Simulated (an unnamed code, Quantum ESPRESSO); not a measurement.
# The work function of Ni(100), 5 layers, one monolayer of C on top sites, level by level, part 9 of 12

How much energy does it take to lift an electron out of Ni(100), 5 layers, one monolayer of C on top sites, and how far do the settings matter?

Quantum ESPRESSO 7.5; plane-wave DFT, PBE, GBRV ultrasoft pseudopotentials; geometry and cross-check by the unnamed code with PAW datasets.

So far. Step 13 (SCF with pw.x: revPBE, GBRV ultrasoft): The upper face goes from 6.526 eV (PBE, GBRV) to 6.429 eV, a change of -0.096 eV. Step 14 (Self-consistent run, with startingpot = atomic): The message is a late symptom: the SCF loop had diverged, with an estimated accuracy of 4.31e+04 Ry in its last cycle.

## Step 16: Ground state: PW91, GBRV ultrasoft

Level of this step: plane-wave DFT, PW91, GBRV ultrasoft pseudopotentials made under PBE (Quantum ESPRESSO).

The run with open boundaries is repeated, now from the density of the periodic run.

gbrv-pw91.in reads:

```
&control
  prefix = 'gbrv-pw91'
  outdir = './out'
  pseudo_dir = './pseudo'
  calculation = 'scf'
  tprnfor = .true.
/
&system
  ibrav = 0
  nat = 6
  ntyp = 2
  ecutwfc = 40
  ecutrho = 200
  input_dft = 'pw91'
  occupations = 'smearing'
  smearing = 'mv'
  degauss = 0.02
  assume_isolated = 'esm'
  esm_bc = 'bc1'
  nspin = 2
  starting_magnetization(1) = 0.12
/
&electrons
  conv_thr = 1e-07
  mixing_beta = 0.4
  electron_maxstep = 120
  mixing_mode = 'local-TF'
  startingpot = 'file'
/
ATOMIC_SPECIES
  Ni  58.6934  ni_pbe_v1.4.uspp.F.UPF
  C   12.0110  c_pbe_v1.2.uspp.F.UPF
CELL_PARAMETERS angstrom
  2.48901586980000 0.00000000000000 0.00000000000000
  0.00000000000000 2.48901586980000 0.00000000000000
  0.00000000000000 0.00000000000000 26.04000000000000
ATOMIC_POSITIONS crystal
  Ni  0.000000000000 0.000000000000 -0.168558319898
  Ni  0.500000000000 0.500000000000 -0.100969994298
  Ni  0.000000000000 0.000000000000 -0.033381668598
  Ni  0.500000000000 0.500000000000 0.033440695370
  Ni  -0.000000000000 0.000000000000 0.104249706540
  C   0.000000000000 0.000000000000 0.168558319898
K_POINTS automatic
  12 12 1 0 0 0
```

On the command line:

```sh
cp -r out/gbrv-pw91.pre.save out/gbrv-pw91.save
OMP_NUM_THREADS=1 mpirun -n 4 pw.x -nk 4 -in gbrv-pw91.in > gbrv-pw91.out
```

The program printed:

```text
[banner, memory and clock lines left out]
Program PWSCF v.7.5 starts
[citation notice left out]

[...]
Message from routine setup:
[...]
bravais-lattice index     =            0
     lattice parameter (alat)  =       4.7036  a.u.
     unit-cell volume          =    1088.6616 (a.u.)^3
     number of atoms/cell      =            6
     number of atomic types    =            2
     number of electrons       =        94.00
     number of Kohn-Sham states=           56
     kinetic-energy cutoff     =      40.0000  Ry
     charge density cutoff     =     200.0000  Ry
     scf convergence threshold =      1.0E-07
     mixing beta               =       0.4000
     number of iterations used =            8  local-TF  mixing
     Exchange-correlation= PW91
                           (   1   4   2   2   0   0   0)

     Effective Screening Medium Method
     Boundary Conditions: Vacuum-Slab-Vacuum
     total charge in unit cell        =   0.0000
     grid points for fit at edges     =        4

[...]
PseudoPot. # 1 for Ni read from file:
     ./pseudo/ni_pbe_v1.4.uspp.F.UPF
     Pseudo is Ultrasoft + core correction, Zval = 18.0
     Generated by new atomic code, or converted to UPF format
     Using radial grid of  865 points,  6 beta functions with:
                l(1) =   0
                l(2) =   0
                l(3) =   1
                l(4) =   1
                l(5) =   2
                l(6) =   2
     Q(r) pseudized with 10 coefficients,  rinner =    0.980   0.980   0.980
                                                       0.980   0.980

     PseudoPot. # 2 for C  read from file:
     ./pseudo/c_pbe_v1.2.uspp.F.UPF
     Pseudo is Ultrasoft + core correction, Zval =  4.0
     Generated by new atomic code, or converted to UPF format
     Using radial grid of  721 points,  4 beta functions with:
                l(1) =   0
                l(2) =   0
                l(3) =   1
                l(4) =   1
     Q(r) pseudized with  8 coefficients,  rinner =    1.100   1.100   1.100

     atomic species   valence    mass     pseudopotential
     Ni               18.00    58.69340     Ni( 1.00)
     C                 4.00    12.01100     C ( 1.00)

     Starting magnetic structure
     atomic species   magnetization
     Ni              0.120
     C               0.000

      8 Sym. Ops. (no inversion) found

[...]
number of k points=    28  Marzari-Vanderbilt smearing, width (Ry)=  0.0200
[...]
Dense  grid:    52065 G-vectors     FFT dimensions: (  24,  24, 225)

     Smooth grid:    37235 G-vectors     FFT dimensions: (  20,  20, 200)

     Check: negative core charge=   -0.000013
     Generating pointlists ...
     new r_m :   0.2775 (alat units)  1.3054 (a.u.) for type    1
     new r_m :   0.2775 (alat units)  1.3054 (a.u.) for type    2

     The initial density is read from file :
     ./out/gbrv-pw91.save/charge-density

     negative rho (up, down):  3.571E-04 4.212E-04
     Starting wfcs are   69 randomized atomic wfcs

     Self-consistent Calculation

     iteration #  1     ecut=    40.00 Ry     beta= 0.40
     Davidson diagonalization with overlap
     c_bands:  3 eigenvalues not converged
     c_bands:  4 eigenvalues not converged
     c_bands:  5 eigenvalues not converged
     c_bands:  5 eigenvalues not converged
     c_bands:  4 eigenvalues not converged
     c_bands:  2 eigenvalues not converged
     c_bands:  2 eigenvalues not converged
     c_bands:  4 eigenvalues not converged
     c_bands:  5 eigenvalues not converged
     c_bands:  5 eigenvalues not converged
     c_bands:  5 eigenvalues not converged
     c_bands:  3 eigenvalues not converged
     c_bands:  2 eigenvalues not converged
     c_bands:  5 eigenvalues not converged
     ethr =  1.00E-05,  avg # of iterations = 24.6

     negative rho (up, down):  5.860E-04 5.963E-04

     total energy              =   -1728.17363688 Ry
     estimated scf accuracy    <       4.08248805 Ry

     total magnetization       =     2.29 Bohr mag/cell
     absolute magnetization    =     2.78 Bohr mag/cell

     iteration #  2     ecut=    40.00 Ry     beta= 0.40
[...]
negative rho (up, down):  6.866E-04 7.429E-04

[...]
total energy              =   -1728.14949238 Ry
     estimated scf accuracy    <       6.85063973 Ry

     total magnetization       =     2.60 Bohr mag/cell
     absolute magnetization    =     3.02 Bohr mag/cell

     iteration #  3     ecut=    40.00 Ry     beta= 0.40
[...]
negative rho (up, down):  9.140E-04 8.793E-04

[...]
total energy              =   -1728.25194159 Ry
     estimated scf accuracy    <       1.37387578 Ry

     total magnetization       =     2.66 Bohr mag/cell
     absolute magnetization    =     3.10 Bohr mag/cell

     iteration #  4     ecut=    40.00 Ry     beta= 0.40
[...]
negative rho (up, down):  1.225E-03 1.167E-03

[...]
total energy              =   -1728.25370710 Ry
     estimated scf accuracy    <       0.77903389 Ry

     total magnetization       =     2.63 Bohr mag/cell
     absolute magnetization    =     3.06 Bohr mag/cell

     iteration #  5     ecut=    40.00 Ry     beta= 0.40
[...]
negative rho (up, down):  1.393E-03 1.333E-03

[...]
total energy              =   -1728.25575184 Ry
     estimated scf accuracy    <       0.08419595 Ry

     total magnetization       =     2.70 Bohr mag/cell
     absolute magnetization    =     3.12 Bohr mag/cell

     iteration #  6     ecut=    40.00 Ry     beta= 0.40
[...]
c_bands:  2 eigenvalues not converged
     c_bands:  2 eigenvalues not converged
     c_bands:  2 eigenvalues not converged
     c_bands:  2 eigenvalues not converged
     c_bands:  2 eigenvalues not converged
     c_bands:  2 eigenvalues not converged
     c_bands:  2 eigenvalues not converged
     c_bands:  2 eigenvalues not converged
[...]
negative rho (up, down):  1.289E-03 1.250E-03

[...]
total energy              =   -1728.25675655 Ry
     estimated scf accuracy    <       0.00408013 Ry

     total magnetization       =     2.78 Bohr mag/cell
     absolute magnetization    =     3.19 Bohr mag/cell

[...]
iteration # 27     ecut=    40.00 Ry     beta= 0.40
[...]
negative rho (up, down):  3.390E-04 4.029E-04

[...]
total energy              =   -1728.25735511 Ry
     estimated scf accuracy    <       0.00000148 Ry

     total magnetization       =     2.80 Bohr mag/cell
     absolute magnetization    =     3.22 Bohr mag/cell

     iteration # 28     ecut=    40.00 Ry     beta= 0.40
[...]
negative rho (up, down):  3.407E-04 4.046E-04

[...]
total energy              =   -1728.25735216 Ry
     estimated scf accuracy    <       0.00000010 Ry

     total magnetization       =     2.80 Bohr mag/cell
     absolute magnetization    =     3.22 Bohr mag/cell

     iteration # 29     ecut=    40.00 Ry     beta= 0.40
[...]
c_bands:  1 eigenvalues not converged
     c_bands:  1 eigenvalues not converged
     c_bands:  1 eigenvalues not converged
[...]
negative rho (up, down):  3.416E-04 4.055E-04

[...]
total energy              =   -1728.25734726 Ry
     estimated scf accuracy    <       0.00000012 Ry

     total magnetization       =     2.80 Bohr mag/cell
     absolute magnetization    =     3.22 Bohr mag/cell

     iteration # 30     ecut=    40.00 Ry     beta= 0.40
[...]
negative rho (up, down):  3.562E-04 4.200E-04

     Magnetic moment per site  (integrated on atomic sphere of radius R)
     atom   1 (R=0.278)  charge= 14.5284  magn=  0.7417
     atom   2 (R=0.278)  charge= 14.5093  magn=  0.7000
     atom   3 (R=0.278)  charge= 14.5104  magn=  0.6695
     atom   4 (R=0.278)  charge= 14.5204  magn=  0.5928
     atom   5 (R=0.278)  charge= 14.5234  magn=  0.0741
     atom   6 (R=0.278)  charge=  1.9736  magn=  0.0104

[...]
End of self-consistent calculation

 ------ SPIN UP ------------

          k = 0.0000 0.0000 0.0000 (  4687 PWs)   bands (ev):

  -109.6617-109.5493-109.5131-109.2660-109.1758 -70.6684 -69.9903 -69.8847
   -69.8671 -69.8671 -69.8220 -69.8220 -69.6943 -69.6943 -69.6085 -69.6085
   -69.6061 -69.5691 -69.5691 -69.4306 -17.9119 -14.3689 -13.0665 -11.4607
   -10.5509 -10.3569  -9.8425  -9.4138  -9.2703  -8.9948  -8.5714  -8.2977
    -8.2068  -8.2068  -7.9922  -7.9922  -7.4742  -7.4231  -7.4231  -7.3096
    -7.1023  -7.0437  -6.8036  -6.7543  -6.7543  -6.6417  -6.4683  -6.3785
    -6.3785  -6.3654  -5.9556  -4.2435  -1.8812  -1.8812  -0.8729   0.1190

          k = 0.0000 0.0833 0.0000 (  4689 PWs)   bands (ev):

  -109.6610-109.5483-109.5126-109.2653-109.1751 -70.6678 -69.9887 -69.8930
   -69.8669 -69.8658 -69.8299 -69.8218 -69.7025 -69.6936 -69.6162 -69.6081
   -69.6045 -69.5764 -69.5685 -69.4299 -17.7963 -14.1923 -12.9048 -11.3193
   -10.4599 -10.2481  -9.7860  -9.3730  -9.2109  -8.9587  -8.5564  -8.3298
    -8.2233  -8.1826  -8.0361  -7.9878  -7.7433  -7.4754  -7.4048  -7.1800
    -7.0540  -7.0508  -6.9397  -6.9032  -6.7668  -6.6229  -6.5869  -6.5370
    -6.4360  -6.3313  -5.5219  -3.8093  -2.3467  -1.8319  -0.7004   0.2853

[...]
the Fermi energy is    -5.7595 ev

!    total energy              =   -1728.25727975 Ry
     estimated scf accuracy    <       0.00000007 Ry
     smearing contrib. (-TS)   =       0.00069092 Ry
     internal energy E=F+TS    =   -1728.25797067 Ry

     The total energy is F=E-TS. E is the sum of the following terms:
     one-electron contribution =   28389.55997675 Ry
     hartree contribution      =  -14214.15776613 Ry
     xc contribution           =    -181.72219858 Ry
     ewald contribution        =  -15721.93798271 Ry

     total magnetization       =     2.80 Bohr mag/cell
     absolute magnetization    =     3.22 Bohr mag/cell

     convergence has been achieved in  30 iterations

     negative rho (up, down):  3.562E-04 4.200E-04

     Forces acting on atoms (cartesian axes, Ry/au):

     atom    1 type  1   force =     0.00000000    0.00000000    0.01303555
     atom    2 type  1   force =     0.00000000    0.00000000   -0.01688216
     atom    3 type  1   force =     0.00000000    0.00000000    0.00299332
     atom    4 type  1   force =     0.00000000    0.00000000   -0.00133822
     atom    5 type  1   force =     0.00000000    0.00000000   -0.00103227
     atom    6 type  2   force =     0.00000000    0.00000000    0.00038159

     Total force =     0.021608     Total SCF correction =     0.002651
     SCF correction compared to forces is large: reduce conv_thr to get better values

[...]
```

Read from the output:

| Property | Result |
| --- | --- |
| free energy | -23514.1382 eV |
| Fermi energy | -5.760 eV |
| site moments | 0.7417, 0.7, 0.6695, 0.5928, 0.0741, 0.0104 μB |
| vacuum line at the lower end of the cell, over the Fermi level | 4.935 eV |
| vacuum line at the upper end of the cell, over the Fermi level | 6.584 eV |

The potential energy, planar mean oscillates, so the rows of the table below give means over windows of 1.74 Å about each position, cut where the curve ends. Its maxima inside the range that stand out by 2 % of the span (Å: eV): -3.5: -2.03, -1.7: -2.13, 0.0: -2.26, 1.7: -1.66, 3.7: -0.297. Its minima: -4.4: -21.3, -2.7: -21.3, -0.9: -21.1, 0.9: -21.1, 2.7: -21.3, 4.4: -10.6.

Electrostatic potential energy of an electron; zero at the Fermi level. Potential energy, planar mean against z; means over each step:

| z (Å) | potential energy, planar mean (eV) |
| --- | --- |
| -12.09 | 4.94 |
| -10.35 | 4.93 |
| -8.61 | 4.93 |
| -6.87 | 4.79 |
| -5.13 | -5.36 |
| -3.39 | -10.7 |
| -1.65 | -10.8 |
| 0.09 | -11.0 |
| 1.83 | -9.80 |
| 3.57 | -7.97 |
| 5.31 | 2.04 |
| 7.05 | 6.56 |
| 8.79 | 6.58 |
| 10.53 | 6.58 |
| 12.27 | 6.58 |

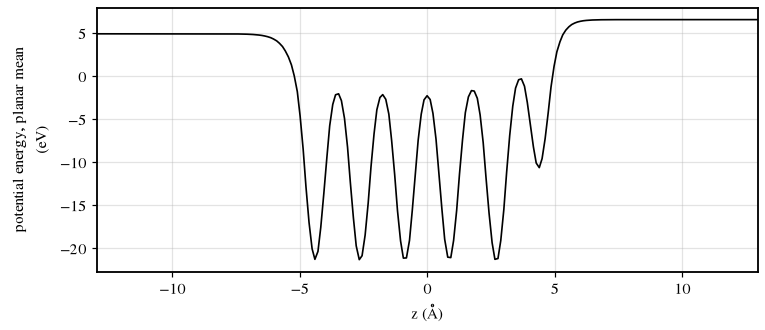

Potential energy, planar mean against z.

The upper face goes from 6.526 eV (PBE, GBRV) to 6.584 eV, a change of +0.058 eV.

## Step 17: SCF with pw.x, with startingpot = atomic

Level of this step: plane-wave DFT, LDA, GBRV ultrasoft pseudopotentials (Quantum ESPRESSO 7.5).

gbrv-lda.try.in is the input of step 16 with these lines changed:

```diff
@@ -1,3 +1,3 @@
 &control
-  prefix = 'gbrv-pw91'
+  prefix = 'gbrv-lda'
   outdir = './out'
@@ -13,3 +13,2 @@
   ecutrho = 200
-  input_dft = 'pw91'
   occupations = 'smearing'
@@ -27,7 +26,6 @@
   mixing_mode = 'local-TF'
-  startingpot = 'file'
 /
 ATOMIC_SPECIES
-  Ni  58.6934  ni_pbe_v1.4.uspp.F.UPF
-  C   12.0110  c_pbe_v1.2.uspp.F.UPF
+  Ni  58.6934  ni_lda_v1.4.uspp.F.UPF
+  C   12.0110  c_lda_v1.2.uspp.F.UPF
 CELL_PARAMETERS angstrom
```

On the command line:

```sh
OMP_NUM_THREADS=1 mpirun -n 4 pw.x -nk 4 -in gbrv-lda.try.in > gbrv-lda.try.out
```

The program printed:

```text
[banner, memory and clock lines left out]
Program PWSCF v.7.5 starts

          URL

     Message from routine setup:
     using ibrav=0 with symmetry is DISCOURAGED, use correct ibrav instead

     G-vector sticks info

     bravais-lattice index     =            0
     lattice parameter (alat)  =       4.7036  a.u.
     unit-cell volume          =    1088.6616 (a.u.)^3
     number of atoms/cell      =            6
     number of atomic types    =            2
     number of electrons       =        94.00
     number of Kohn-Sham states=           56
     kinetic-energy cutoff     =      40.0000  Ry
     charge density cutoff     =     200.0000  Ry
     scf convergence threshold =      1.0E-07
     mixing beta               =       0.4000
     number of iterations used =            8  local-TF  mixing
     Exchange-correlation= SLA  PZ   NOGX NOGC
                           (   1   1   0   0   0   0   0)

     Effective Screening Medium Method
     Boundary Conditions: Vacuum-Slab-Vacuum
     total charge in unit cell        =   0.0000
     grid points for fit at edges     =        4

     celldm(1)=   4.703558  celldm(2)=   0.000000  celldm(3)=   0.000000
     celldm(4)=   0.000000  celldm(5)=   0.000000  celldm(6)=   0.000000

     crystal axes: (cart. coord. in units of alat)
               a(1) = (   1.000000   0.000000   0.000000 )
               a(2) = (   0.000000   1.000000   0.000000 )
               a(3) = (   0.000000   0.000000  10.461966 )

     reciprocal axes: (cart. coord. in units 2 pi/alat)
               b(1) = (  1.000000  0.000000  0.000000 )
               b(2) = (  0.000000  1.000000  0.000000 )
               b(3) = (  0.000000  0.000000  0.095584 )

     PseudoPot. # 1 for Ni read from file:
     ./pseudo/ni_lda_v1.4.uspp.F.UPF
     Pseudo is Ultrasoft + core correction, Zval = 18.0
     Generated by new atomic code, or converted to UPF format
     Using radial grid of  865 points,  6 beta functions with:
                l(1) =   0
                l(2) =   0
                l(3) =   1
                l(4) =   1
                l(5) =   2
                l(6) =   2
     Q(r) pseudized with 10 coefficients,  rinner =    0.980   0.980   0.980
                                                       0.980   0.980

     PseudoPot. # 2 for C  read from file:
     ./pseudo/c_lda_v1.2.uspp.F.UPF
     Pseudo is Ultrasoft + core correction, Zval =  4.0
     Generated by new atomic code, or converted to UPF format
     Using radial grid of  721 points,  4 beta functions with:
                l(1) =   0
                l(2) =   0
                l(3) =   1
                l(4) =   1
     Q(r) pseudized with  8 coefficients,  rinner =    1.100   1.100   1.100

     atomic species   valence    mass     pseudopotential
     Ni               18.00    58.69340     Ni( 1.00)
[...]
c_bands:  1 eigenvalues not converged
     c_bands:  1 eigenvalues not converged
     c_bands:  1 eigenvalues not converged
     c_bands:  1 eigenvalues not converged
     ethr =  1.00E-02,  avg # of iterations = 92.4

     negative rho (up, down):  2.009E+01 2.086E+01

     total energy              =  -14954.83757565 Ry
     estimated scf accuracy    <   45131.04081633 Ry

     total magnetization       =    -0.31 Bohr mag/cell
     absolute magnetization    =     0.40 Bohr mag/cell

     iteration #  9     ecut=    40.00 Ry     beta= 0.40
     Davidson diagonalization with overlap
     ethr =  1.00E-02,  avg # of iterations =  5.7

     negative rho (up, down):  1.087E+01 1.129E+01

     total energy              =   -5337.95920184 Ry
     estimated scf accuracy    <   45590.93337556 Ry

     total magnetization       =    -0.32 Bohr mag/cell
     absolute magnetization    =     0.41 Bohr mag/cell

     iteration # 10     ecut=    40.00 Ry     beta= 0.40
     Davidson diagonalization with overlap
     ethr =  1.00E-02,  avg # of iterations = 11.0

     negative rho (up, down):  7.998E+01 8.167E+01

     total energy              =  -57942.83592325 Ry
     estimated scf accuracy    <   43598.02080109 Ry

     total magnetization       =    -0.51 Bohr mag/cell
     absolute magnetization    =     0.53 Bohr mag/cell

     iteration # 11     ecut=    40.00 Ry     beta= 0.40
     Davidson diagonalization with overlap
     c_bands:  4 eigenvalues not converged
     c_bands:  5 eigenvalues not converged
     c_bands:  4 eigenvalues not converged
     c_bands:  4 eigenvalues not converged
     c_bands:  4 eigenvalues not converged
     c_bands:  1 eigenvalues not converged
     c_bands:  2 eigenvalues not converged
     c_bands:  1 eigenvalues not converged
     c_bands:  3 eigenvalues not converged
     c_bands:  4 eigenvalues not converged
     c_bands:  5 eigenvalues not converged
     c_bands:  4 eigenvalues not converged
     ethr =  1.00E-02,  avg # of iterations = 66.6

     negative rho (up, down):  9.685E+01 9.461E+01

     total energy              =  -44143.02527824 Ry
     estimated scf accuracy    <   41955.95026860 Ry

     total magnetization       =    -0.17 Bohr mag/cell
     absolute magnetization    =     0.24 Bohr mag/cell

     iteration # 12     ecut=    40.00 Ry     beta= 0.40
     Davidson diagonalization with overlap
     c_bands:  4 eigenvalues not converged
     c_bands:  2 eigenvalues not converged
     c_bands:  4 eigenvalues not converged
     c_bands:  3 eigenvalues not converged
     c_bands:  2 eigenvalues not converged
     c_bands:  1 eigenvalues not converged
     c_bands:  2 eigenvalues not converged
     c_bands:  3 eigenvalues not converged
     c_bands:  5 eigenvalues not converged
     c_bands:  4 eigenvalues not converged
     c_bands:  5 eigenvalues not converged
     ethr =  1.00E-02,  avg # of iterations = 48.9

     negative rho (up, down):  9.109E+01 8.708E+01

     total energy              =  -20624.08564663 Ry
     estimated scf accuracy    <   30501.41238931 Ry

     total magnetization       =    -0.71 Bohr mag/cell
     absolute magnetization    =     0.71 Bohr mag/cell

     iteration # 13     ecut=    40.00 Ry     beta= 0.40
     Davidson diagonalization with overlap
[MPI's abort notice left out]

"abort". This may have caused other processes in the application to be
terminated by signals sent by prterun (as reported here).
```

This try failed: “exit 1”.

The message is a late symptom: the SCF loop had diverged, with an estimated accuracy of 3.05e+04 Ry in its last cycle.

(Continued in part 10 of 12.)

[Logs are printed without paths, hosts, clocks, repeated set-up lines and the standing remarks that a program may print on its own settings, such as how far it seeks lower states.]

[Hosts, paths, dates, database ids (printed as entryN), source tags and the programs' standing remarks are cut or masked in the printed files.]

[Maps of the electrostatic potential energy from the unnamed code leave out the sawtooth potential of an applied field or a dipole correction, so their vacuum need not be flat; planar profiles and work functions include it.]
